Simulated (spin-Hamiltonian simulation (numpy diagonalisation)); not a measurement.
# Angular dependence of the EPR lines of a silicon-centred radical

Each point is a computed resonance of a silicon-centred radical at 9.5 GHz for one direction of the field in the zy plane. Spin S = 1/2; g⊥ = 2.0069 and g∥ = 2.0017. Nuclei are left out.

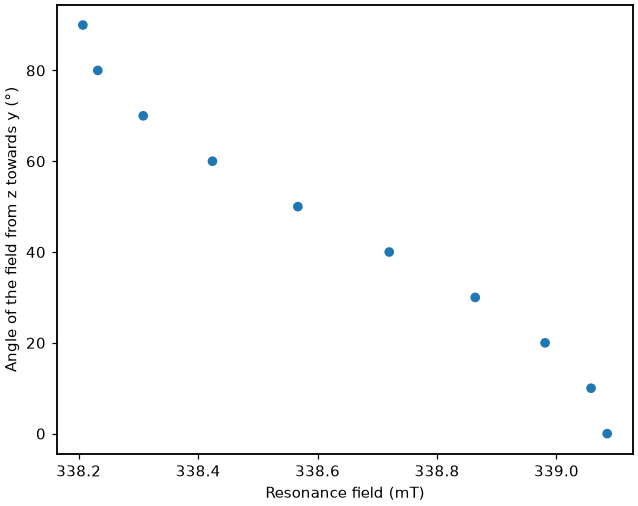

A spin 1/2 has one line at each angle. It sits at 339.1 mT with the field along z and at 338.2 mT along y, which gives g = 2.002 and 2.007 by hν = g μ_B B. In between g follows g² = gz² cos²θ + gy² sin²θ.
